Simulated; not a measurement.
## Geometry relaxation of CH10N2Si (part 2 of 2)

The same run, continued: CH10N2Si; RKS PBE0-D4/def2-SVP. The input holds or restrains some coordinates.

Geometry of the input (Å):
```
Si 0.1336  0.3856  1.1289
N  0.5113  -0.5331  -0.4213
C  -0.0811  -0.0831  -1.6696
H  0.3013  1.7881  0.7947
H  0.8665  -0.2276  2.2096
N  -1.5003  -0.1264  1.3810
H  1.5900  -0.2488  -0.3390
H  2.5641  0.4089  0.2460
H  0.4093  -1.5375  -0.3197
H  -1.1627  -0.2324  -1.6709
H  0.3490  -0.6173  -2.5172
H  0.1308  0.9771  -1.7894
H  -2.2033  0.0362  0.6762
H  -1.9083  0.0102  2.2908
```

### Trajectory as extended XYZ, continued
```
14
Properties=species:S:1:pos:R:3:forces:R:3 step=4 energy=-12042.29020
Si    0.0804    0.3449    1.0879    0.1250   0.2899  -0.1228
N     0.5384   -0.5656   -0.4454   -1.3574  -0.7304  -0.4815
C    -0.0335   -0.0837   -1.7044   -0.0504   0.0886   0.0434
H     0.1828    1.7485    0.6177   -0.0232   0.0713   0.1743
H     0.8718   -0.1062    2.2520   -0.0545  -0.0218  -0.0215
N    -1.5601   -0.1489    1.3918   -0.0185   0.0910   0.0767
H     1.6024   -0.2529   -0.2991    1.7679   0.8278   0.4251
H     2.5378    0.4550    0.2903   -0.5219  -0.3115  -0.2025
H     0.4380   -1.5740   -0.3205   -0.0706  -0.0748  -0.0857
H    -1.1385   -0.0255   -1.6789    0.1689  -0.0938   0.0401
H     0.2744   -0.7106   -2.5552   -0.0264  -0.0543   0.1291
H     0.3603    0.9281   -1.8874    0.0263   0.0097   0.0337
H    -2.3290    0.2880    0.8913    0.0470  -0.0403   0.0334
H    -1.8249   -0.2973    2.3601   -0.0122  -0.0515  -0.0419
14
Properties=species:S:1:pos:R:3:forces:R:3 step=6 energy=-12042.31010
Si    0.0827    0.3580    1.0711    0.0907   0.1816   0.1656
N     0.5427   -0.5751   -0.4479   -1.2822  -0.5987  -0.3279
C    -0.0281   -0.0903   -1.6990   -0.0300  -0.0024  -0.0668
H     0.1833    1.7847    0.6697   -0.0064  -0.0417   0.0312
H     0.8517   -0.1237    2.2372    0.0096  -0.0150  -0.0145
N    -1.5602   -0.1262    1.3796   -0.0440   0.0627   0.0798
H     1.6030   -0.2496   -0.3035    1.8017   0.7719   0.4002
H     2.5371    0.4765    0.2656   -0.5635  -0.3022  -0.1935
H     0.4307   -1.5842   -0.3292   -0.0466   0.0023   0.0016
H    -1.1295   -0.0479   -1.6634    0.0337  -0.0089  -0.0008
H     0.2741   -0.7316   -2.5389   -0.0055   0.0059   0.0099
H     0.3651    0.9219   -1.8839    0.0069  -0.0174   0.0018
H    -2.3351    0.3245    0.9030    0.0185  -0.0245   0.0391
H    -1.8172   -0.3371    2.3398    0.0171  -0.0133  -0.1258
14
Properties=species:S:1:pos:R:3:forces:R:3 step=7 energy=-12042.31863
Si    0.0855    0.3619    1.0719    0.0557   0.1815   0.1511
N     0.5529   -0.5738   -0.4433   -1.3183  -0.5780  -0.4214
C    -0.0294   -0.1048   -1.6981    0.0420  -0.0180   0.0462
H     0.1946    1.7903    0.6884   -0.0193  -0.0206   0.0145
H     0.8466   -0.1504    2.2298    0.0135  -0.0209  -0.0053
N    -1.5679   -0.0919    1.3631   -0.0517   0.0560   0.0848
H     1.6091   -0.2325   -0.3051    1.7936   0.7492   0.3962
H     2.5347    0.5109    0.2555   -0.5591  -0.3124  -0.1834
H     0.4392   -1.5814   -0.3177    0.0009  -0.0177   0.0126
H    -1.1286   -0.0677   -1.6520   -0.0303   0.0069   0.0073
H     0.2676   -0.7561   -2.5309    0.0137  -0.0005  -0.0144
H     0.3610    0.9057   -1.8939    0.0024   0.0019  -0.0233
H    -2.3425    0.4123    0.9442    0.0459  -0.0172   0.0233
H    -1.8225   -0.4226    2.2882    0.0109  -0.0102  -0.0881
14
Properties=species:S:1:pos:R:3:forces:R:3 step=8 energy=-12042.31629 accepted=F
Si    0.0839    0.3693    1.0679    0.0363   0.1581   0.1923
N     0.5669   -0.5738   -0.4377   -1.3847  -0.6041  -0.5135
C    -0.0252   -0.1228   -1.6968    0.0705  -0.0333   0.0939
H     0.1904    1.7991    0.7025   -0.0156   0.0123  -0.0078
H     0.8414   -0.1824    2.2109    0.0161  -0.0045   0.0004
N    -1.5805   -0.0422    1.3507   -0.3817  -0.2131   0.6565
H     1.6193   -0.2185   -0.3062    1.7613   0.7637   0.4119
H     2.5281    0.5531    0.2436   -0.5386  -0.3241  -0.1803
H     0.4509   -1.5804   -0.3030    0.0465  -0.0094   0.0148
H    -1.1236   -0.0833   -1.6370   -0.0280   0.0175   0.0036
H     0.2631   -0.7893   -2.5209    0.0098   0.0073  -0.0121
H     0.3676    0.8832   -1.9115   -0.0059  -0.0013  -0.0216
H    -2.3552    0.5341    1.0184    0.2831  -0.2213   0.1724
H    -1.8268   -0.5461    2.2192    0.1310   0.4521  -0.8104
14
Properties=species:S:1:pos:R:3:forces:R:3 step=9 energy=-12042.32528
Si    0.0803    0.3662    1.0704    0.0762   0.1870   0.1676
N     0.5533   -0.5760   -0.4390   -1.3281  -0.6096  -0.4552
C    -0.0204   -0.1126   -1.6999    0.0328  -0.0136   0.0404
H     0.1791    1.7949    0.6905   -0.0081  -0.0145   0.0009
H     0.8529   -0.1662    2.2115    0.0043  -0.0081   0.0106
N    -1.5739   -0.0617    1.3731   -0.0577  -0.0076   0.1207
H     1.6079   -0.2291   -0.3020    1.7901   0.7745   0.3974
H     2.5243    0.5369    0.2430   -0.5479  -0.3261  -0.1833
H     0.4386   -1.5835   -0.3100    0.0067   0.0015   0.0087
H    -1.1193   -0.0559   -1.6539   -0.0128   0.0016   0.0010
H     0.2679   -0.7774   -2.5256    0.0015  -0.0005  -0.0026
H     0.3872    0.8890   -1.9081    0.0022  -0.0003  -0.0067
H    -2.3520    0.4632    0.9911    0.0258   0.0069   0.0127
H    -1.8258   -0.4878    2.2590    0.0150   0.0088  -0.1122
14
Properties=species:S:1:pos:R:3:forces:R:3 step=10 energy=-12042.32992
Si    0.0786    0.3689    1.0694    0.0658   0.1985   0.1951
N     0.5555   -0.5792   -0.4350   -1.3197  -0.6305  -0.4553
C    -0.0150   -0.1199   -1.6979    0.0110  -0.0088   0.0159
H     0.1727    1.7969    0.6904   -0.0082  -0.0081  -0.0036
H     0.8535   -0.1765    2.2035    0.0084  -0.0029   0.0050
N    -1.5786   -0.0336    1.3794   -0.1007  -0.0997   0.2373
H     1.6086   -0.2266   -0.3019    1.7784   0.7983   0.4000
H     2.5163    0.5602    0.2279   -0.5362  -0.3411  -0.1763
H     0.4418   -1.5863   -0.3033    0.0116  -0.0056   0.0052
H    -1.1137   -0.0539   -1.6508    0.0005   0.0028  -0.0001
H     0.2676   -0.7923   -2.5196   -0.0029   0.0037   0.0006
H     0.4011    0.8772   -1.9132    0.0001  -0.0076   0.0001
H    -2.3569    0.5145    1.0309    0.0558  -0.0230   0.0416
H    -1.8313   -0.5496    2.2203    0.0362   0.1242  -0.2654
14
Properties=species:S:1:pos:R:3:forces:R:3 step=11 energy=-12042.33741
Si    0.0795    0.3677    1.0702    0.0732   0.1418   0.2540
N     0.5646   -0.5852   -0.4286   -1.2934  -0.6481  -0.4481
C    -0.0149   -0.1312   -1.6891   -0.0098  -0.0117   0.0306
H     0.1560    1.7953    0.6937    0.0006   0.0136  -0.0050
H     0.8629   -0.1889    2.1958   -0.0047   0.0169  -0.0164
N    -1.5831   -0.0126    1.3740   -0.0221  -0.0246   0.0891
H     1.6138   -0.2191   -0.3003    1.7525   0.8480   0.3723
H     2.5074    0.5963    0.2098   -0.5258  -0.3590  -0.1623
H     0.4654   -1.5929   -0.2937   -0.0038  -0.0201  -0.0020
H    -1.1118   -0.0484   -1.6260    0.0051   0.0025  -0.0029
H     0.2464   -0.8129   -2.5091    0.0084  -0.0226  -0.0113
H     0.4135    0.8572   -1.9175    0.0039   0.0182  -0.0016
H    -2.3388    0.5949    1.0832   -0.0017  -0.0107   0.0218
H    -1.8608   -0.6201    2.1378    0.0174   0.0559  -0.1181
14
Properties=species:S:1:pos:R:3:forces:R:3 step=12 energy=-12042.34111
Si    0.0935    0.3588    1.0843   -0.0207   0.3865   0.0836
N     0.5743   -0.5926   -0.4169   -1.3393  -0.6953  -0.4402
C    -0.0255   -0.1472   -1.6701    0.0083   0.0114  -0.0278
H     0.1487    1.7877    0.7062    0.0520  -0.0066   0.0231
H     0.8970   -0.1955    2.1898    0.0076  -0.0507   0.0712
N    -1.5791    0.0382    1.3790    0.0086  -0.1775   0.1193
H     1.6182   -0.2073   -0.3033    1.7768   0.8764   0.3651
H     2.5050    0.6261    0.1894   -0.5244  -0.3816  -0.1594
H     0.4916   -1.6020   -0.2872    0.0287  -0.0449   0.0185
H    -1.1232   -0.0841   -1.5997    0.0119   0.0056   0.0234
H     0.2444   -0.8228   -2.4928    0.0000  -0.0094  -0.0104
H     0.3832    0.8501   -1.8999   -0.0050  -0.0037  -0.0001
H    -2.3138    0.6835    1.1263   -0.0219   0.0678  -0.0205
H    -1.9138   -0.6929    1.9951    0.0173   0.0219  -0.0456
14
Properties=species:S:1:pos:R:3:forces:R:3 step=14 energy=-12042.34360
Si    0.0980    0.3615    1.0849    0.0329   0.2320   0.2163
N     0.5835   -0.5904   -0.4145   -1.2893  -0.7101  -0.4478
C    -0.0371   -0.1578   -1.6616    0.0023  -0.0085  -0.0366
H     0.1885    1.7966    0.7420   -0.0012  -0.0173   0.0018
H     0.8768   -0.2286    2.1950    0.0084   0.0013   0.0170
N    -1.5801    0.0444    1.3567   -0.0168  -0.0230   0.0264
H     1.6222   -0.1890   -0.3092    1.7645   0.8950   0.3534
H     2.5025    0.6538    0.1791   -0.5151  -0.3978  -0.1477
H     0.5260   -1.6021   -0.2809    0.0105   0.0151   0.0235
H    -1.1331   -0.1001   -1.5684   -0.0005   0.0056  -0.0030
H     0.2219   -0.8372   -2.4854   -0.0045   0.0034   0.0070
H     0.3620    0.8405   -1.9040   -0.0058  -0.0015  -0.0047
H    -2.3055    0.7069    1.1155    0.0132   0.0051   0.0120
H    -1.9254   -0.6987    1.9507    0.0013   0.0007  -0.0177
14
Properties=species:S:1:pos:R:3:forces:R:3 step=15 energy=-12042.34307 accepted=F
Si    0.0976    0.3682    1.0834    0.0509   0.1920   0.2726
N     0.5837   -0.5866   -0.4139   -1.3147  -0.6938  -0.4706
C    -0.0390   -0.1634   -1.6636   -0.0055  -0.0042  -0.0288
H     0.1827    1.8038    0.7435   -0.0021  -0.0085   0.0008
H     0.8831   -0.2192    2.1907    0.0120  -0.0011   0.0094
N    -1.5799    0.0543    1.3619   -0.1458  -0.2194   0.1356
H     1.6216   -0.1824   -0.3110    1.7858   0.8710   0.3915
H     2.5093    0.6441    0.1917   -0.5310  -0.3710  -0.1764
H     0.5327   -1.5978   -0.2743    0.0167   0.0149   0.0159
H    -1.1348   -0.1037   -1.5684    0.0015   0.0039  -0.0036
H     0.2182   -0.8493   -2.4827   -0.0041   0.0047   0.0088
H     0.3595    0.8333   -1.9146   -0.0082  -0.0103  -0.0021
H    -2.3013    0.7354    1.1583    0.0414  -0.0591   0.0232
H    -1.9331   -0.7367    1.8991    0.1032   0.2809  -0.1763
14
Properties=species:S:1:pos:R:3:forces:R:3 step=16 energy=-12042.34267 accepted=F
Si    0.0959    0.3667    1.0833    0.0516   0.1855   0.2651
N     0.5813   -0.5855   -0.4159   -1.2937  -0.6398  -0.4707
C    -0.0382   -0.1604   -1.6668   -0.0084  -0.0017  -0.0086
H     0.1845    1.8016    0.7419   -0.0105  -0.0050  -0.0012
H     0.8787   -0.2185    2.1943    0.0059  -0.0004  -0.0020
N    -1.5807    0.0440    1.3604    0.2067   0.2621  -0.2245
H     1.6203   -0.1848   -0.3099    1.7817   0.8689   0.3855
H     2.5092    0.6390    0.1949   -0.5291  -0.3714  -0.1724
H     0.5277   -1.5952   -0.2757    0.0094  -0.0411   0.0137
H    -1.1341   -0.1003   -1.5742   -0.0022   0.0003  -0.0041
H     0.2204   -0.8452   -2.4861   -0.0017   0.0015   0.0071
H     0.3605    0.8366   -1.9153   -0.0029  -0.0082  -0.0034
H    -2.3036    0.7147    1.1460   -0.0670   0.0739  -0.0237
H    -1.9217   -0.7130    1.9230   -0.1399  -0.3246   0.2393
14
Properties=species:S:1:pos:R:3:forces:R:3 step=17 energy=-12042.34446
Si    0.0971    0.3641    1.0841    0.0440   0.2041   0.2451
N     0.5824   -0.5872   -0.4157   -1.2919  -0.6992  -0.4536
C    -0.0374   -0.1588   -1.6651   -0.0020  -0.0032  -0.0120
H     0.1857    1.7987    0.7416   -0.0038  -0.0032  -0.0006
H     0.8783   -0.2234    2.1949    0.0032   0.0020   0.0015
N    -1.5803    0.0444    1.3591    0.0040   0.0063  -0.0053
H     1.6217   -0.1874   -0.3089    1.7699   0.8886   0.3630
H     2.5061    0.6464    0.1874   -0.5210  -0.3861  -0.1578
H     0.5269   -1.5981   -0.2778    0.0080   0.0026   0.0116
H    -1.1333   -0.0990   -1.5722   -0.0009   0.0012  -0.0029
H     0.2208   -0.8416   -2.4862   -0.0018  -0.0004   0.0047
H     0.3619    0.8384   -1.9113   -0.0021  -0.0033  -0.0040
H    -2.3047    0.7119    1.1300    0.0013   0.0054   0.0072
H    -1.9250   -0.7083    1.9401   -0.0069  -0.0148   0.0031
```

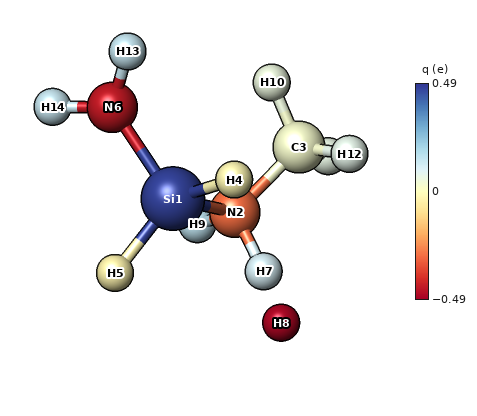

**Figure 1.** Mulliken charges, as the colour of each atom (ball-and-stick view, seen at a tilt; atoms are numbered from 1 in the order of the input; Mulliken charges depend strongly on the basis). By element: Si +0.47, N −0.43 to −0.29, C +0.03 and H −0.47 to +0.16 e.

### Results in brief

| quantity | value |
| --- | --- |
| outcome | converged under the restraints of the input |
| total energy | −12042.3445 eV |
| mean-field energy | −12042.1081 eV |
| dispersion energy | −0.2363 eV |
| SCF solution under orbital rotations | stable |
| largest force (length of the vector) at the end, held atoms and coordinates included | 2.013 eV/Å |
| dipole moment | 6.34 D |
| wall time | 15 s (CPU time 88 s) |
| peak memory | 0.25 GiB |

Hardware used: 8 threads of Arm Neoverse V2. The host was shared with other jobs. The program was a development build.
